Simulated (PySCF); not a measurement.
# Run report: N2H8S, excited-state calculation

The run: excited-state calculation of N2H8S, SMILES N.N.S. Method and program: TDDFT CAM-B3LYP/def2-SVPD, vertical, gas phase, core orbitals frozen in the response (PySCF 2.14.0).

The geometry comes from this level: PBE0-D3(BJ)/def2-SVPD.

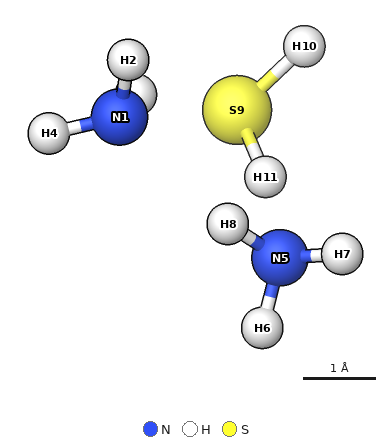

**Figure 1.** The input geometry (ball-and-stick view, seen at an oblique angle; atoms are numbered from 1 in the order of the input). Bond lengths as drawn: H–N 1.02 to 1.03 Å and H–S 1.35 to 1.39 Å.

The input
```
{"job": {"kind": "uv", "xc": "CAM-B3LYP", "basis": "def2-SVPD", "nstates": 6, "ntriplets": 2}, "charge": 0, "multiplicity": 1, "parts": [{"atoms": "0-3", "charge": 0, "multiplicity": 1}, {"atoms": "4-7", "charge": 0, "multiplicity": 1}, {"atoms": "8-10", "charge": 0, "multiplicity": 1}]}
N      0.135308     0.474635    -0.018132
H      0.624357     0.834821    -0.832818
H      0.363691    -0.517762     0.056660
H     -0.859110     0.538089    -0.217398
N      1.341771     0.346994     2.815491
H      0.724194     0.551043     3.595836
H      2.215632     0.837279     2.981440
H      0.916486     0.721827     1.960877
S      1.327970    -2.642606     1.432408
H      2.577043    -2.533513     0.932821
H      1.428662    -1.464917     2.159270
```

The first line tells a small driver script what to run in PySCF; the rest is the geometry in Å.

Hardware: 1 CPU thread, shared host.

Launch command:
```bash
OMP_NUM_THREADS=1 python <driver script> task.json out
```

Output
```
coarse grid: 8712 points
cycle   1  E = -512.1895200497  dE = -3.450e-01  |g| = 4.368e-01  |ddm| = 3.106e+00
cycle   2  E = -512.1975912743  dE = -8.071e-03  |g| = 4.347e-01  |ddm| = 8.496e-01
cycle   3  E = -512.2380371194  dE = -4.045e-02  |g| = 4.006e-02  |ddm| = 3.660e-01
cycle   4  E = -512.2384149390  dE = -3.778e-04  |g| = 1.241e-02  |ddm| = 7.499e-02
cycle   5  E = -512.2384616791  dE = -4.674e-05  |g| = 2.767e-03  |ddm| = 2.836e-02
cycle   6  E = -512.2384642984  dE = -2.619e-06  |g| = 6.881e-04  |ddm| = 7.015e-03
final grid: 76712 points
cycle   7  E = -512.2820727935  dE = -1.600e-05  |g| = 3.907e-03  |ddm| = 2.941e-02
cycle   8  E = -512.2820722627  dE =  5.308e-07  |g| = 4.348e-03  |ddm| = 6.445e-03
cycle   9  E = -512.2820761507  dE = -3.888e-06  |g| = 1.216e-04  |ddm| = 3.182e-03
cycle  10  E = -512.2820761577  dE = -7.018e-09  |g| = 5.656e-05  |ddm| = 3.213e-04
cycle  11  E = -512.2820761588  dE = -1.060e-09  |g| = 1.150e-05  |ddm| = 1.082e-04
cycle  12  E = -512.2820761588  dE = -5.900e-11  |g| = 3.920e-06  |ddm| = 3.044e-05
converged SCF energy = -512.2820761588

Static polarisability (au): isotropic 55.052, principal 47.117 55.870 62.167

Singlet excitations
state   eV       nm        f      main configurations
  1   5.9313    209.0   0.04283   H->L 0.55, H->L+3 0.26, H->L+1 0.14
  2   6.6424    186.7   0.04492   H->L+3 0.47, H->L 0.23, H->L+4 0.13
  3   6.8497    181.0   0.07607   H-1->L 0.74, H-1->L+2 0.16
  4   7.1268    174.0   0.11427   H-2->L 0.61, H-2->L+1 0.18
  5   7.4264    167.0   0.02268   H->L+1 0.57, H->L 0.13, H->L+2 0.09
  6   7.6297    162.5   0.00060   H->L+4 0.71, H->L+3 0.12

Triplet excitations (Tamm-Dancoff, eV): 5.4936 6.3280

== part 1 alone, relaxed ==
coarse grid: 2928 points
cycle   1  E = -56.4650169605  dE = -1.197e-01  |g| = 3.205e-01  |ddm| = 1.858e+00
cycle   2  E = -56.4636959966  dE =  1.321e-03  |g| = 3.488e-01  |ddm| = 9.984e-01
cycle   3  E = -56.4894028137  dE = -2.571e-02  |g| = 1.842e-02  |ddm| = 3.916e-01
cycle   4  E = -56.4894742467  dE = -7.143e-05  |g| = 3.092e-03  |ddm| = 2.494e-02
cycle   5  E = -56.4894774074  dE = -3.161e-06  |g| = 4.390e-04  |ddm| = 1.249e-02
final grid: 27112 points
cycle   6  E = -56.4935471149  dE = -5.200e-06  |g| = 2.492e-03  |ddm| = 1.161e-02
cycle   7  E = -56.4935468100  dE =  3.049e-07  |g| = 2.824e-03  |ddm| = 4.666e-03
cycle   8  E = -56.4935484587  dE = -1.649e-06  |g| = 4.599e-05  |ddm| = 3.007e-03
cycle   9  E = -56.4935484600  dE = -1.266e-09  |g| = 1.269e-05  |ddm| = 1.242e-04
cycle  10  E = -56.4935484601  dE = -7.327e-11  |g| = 2.435e-06  |ddm| = 2.972e-05
converged SCF energy = -56.4935484601

Static polarisability (au): isotropic 13.379, principal 13.247 13.247 13.642

Singlet excitations
state   eV       nm        f      main configurations
  1   6.9361    178.8   0.07814   H->L 0.99
  2   9.0989    136.3   0.01604   H->L+2 0.97
  3   9.0989    136.3   0.01604   H->L+1 0.97
  4  10.6777    116.1   0.00060   H->L+3 0.69, H->L+4 0.29
  5  10.6778    116.1   0.00060   H->L+4 0.69, H->L+3 0.29
  6  11.5928    106.9   0.02196   H->L+5 0.93

Triplet excitations (Tamm-Dancoff, eV): 6.4798 8.6420

== part 3 alone, relaxed ==
coarse grid: 2864 points
cycle   1  E = -399.2320816776  dE = -1.276e-01  |g| = 1.682e-01  |ddm| = 1.363e+00
cycle   2  E = -399.2396814506  dE = -7.600e-03  |g| = 1.179e-01  |ddm| = 3.605e-01
cycle   3  E = -399.2439952256  dE = -4.314e-03  |g| = 7.684e-03  |ddm| = 1.632e-01
cycle   4  E = -399.2440241136  dE = -2.889e-05  |g| = 2.748e-03  |ddm| = 1.351e-02
cycle   5  E = -399.2440271432  dE = -3.030e-06  |g| = 5.360e-04  |ddm| = 3.709e-03
final grid: 22496 points
cycle   6  E = -399.2789839350  dE = -9.164e-07  |g| = 2.770e-04  |ddm| = 5.902e-03
cycle   7  E = -399.2789839604  dE = -2.540e-08  |g| = 1.193e-04  |ddm| = 5.061e-04
cycle   8  E = -399.2789839652  dE = -4.756e-09  |g| = 2.731e-05  |ddm| = 1.680e-04
cycle   9  E = -399.2789839655  dE = -3.414e-10  |g| = 8.718e-06  |ddm| = 5.047e-05
converged SCF energy = -399.2789839655

Static polarisability (au): isotropic 24.570, principal 24.236 24.540 24.935

Singlet excitations
state   eV       nm        f      main configurations
  1   6.0789    204.0   0.00000   H->L+1 0.98
  2   6.1266    202.4   0.06180   H->L 0.98
  3   7.8516    157.9   0.00000   H->L+2 0.98
  4   8.1098    152.9   0.00234   H->L+3 0.98
  5   8.6312    143.6   0.01711   H->L+4 0.88, H-1->L 0.10
  6   9.0294    137.3   0.11964   H->L+5 0.77, H->L+6 0.21

Triplet excitations (Tamm-Dancoff, eV): 5.5804 5.6724
```

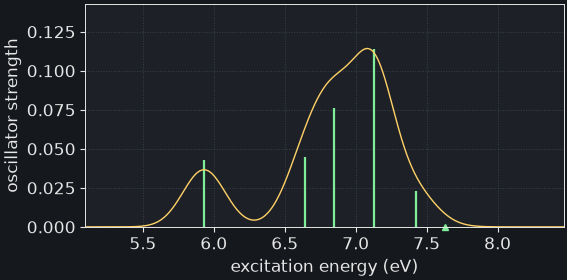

**Figure 2.** Computed excitations as sticks (degenerate states added up, dark ones marked on the axis), with a Gaussian envelope of 0.35 eV full width at half maximum, scaled to the tallest. Of the 6 states the lowest lies at 5.93 eV (f = 0.043); the strongest line is at 7.13 eV, or 174 nm (f = 0.114).

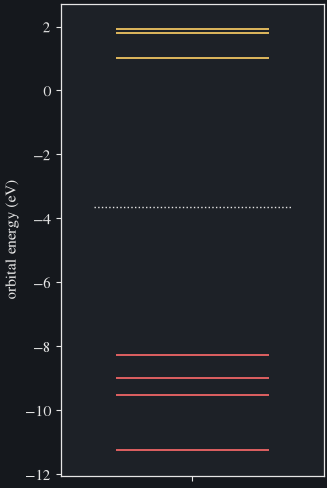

**Figure 3.** Orbital energies near the frontier; the dotted line parts filled from empty levels, and levels within 0.02 eV of each other stand side by side. Highest filled −8.26 eV, lowest empty 1.00 eV, 9.26 eV apart.

Results in brief

| quantity | value |
| --- | --- |
| outcome | converged |
| total energy | −512.282076 hartree |
| HOMO | −8.26 eV |
| LUMO | 1.00 eV |
| dipole moment | 2.66 D |
| mean polarisability | 55.05 a.u. |
| lowest singlet excitation | 5.93 eV |
| wall time | 8.5 s |
| peak memory | 0.6 GiB |

Hardware used: one thread of AMD EPYC 7R43. The machine was shared with other jobs.
